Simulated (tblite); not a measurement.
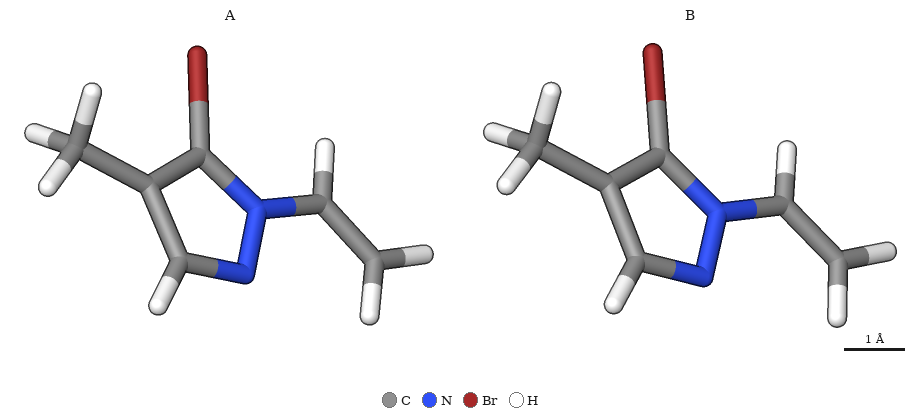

Two geometries of C$_{6}$H$_{7}$BrN$_{2}$, drawn at one scale. One is the start of a relaxation, the other its converged end. Style: stick. Shown at a tilt.

These are results of GFN2-xTB geometry optimisation, gas phase in tblite, not measurements. 

Which of the two is the end point?

Answer. Structure A is the relaxed one. The energy falls by 13.9 kJ/mol in 40 geometry steps. An H atom moves most after the best rigid fit: 0.15 Å. Largest moves by element: H 0.15 Å, Br 0.10 Å, N 0.08 Å, C 0.07 Å. Among the contacts that change: C–N 1.395 → 1.361 Å, Br–C 1.907 → 1.875 Å, C–N 1.420 → 1.390 Å, C–H 1.097 → 1.074 Å. Bond angles that change, for instance: N–C–Br 127.5° → 123.1°, C–C–Br 124.7° → 128.5°, C–C–H 119.7° → 123.2°. Cost: 0.24 s on 1 thread of Arm Neoverse V2 (shared host).
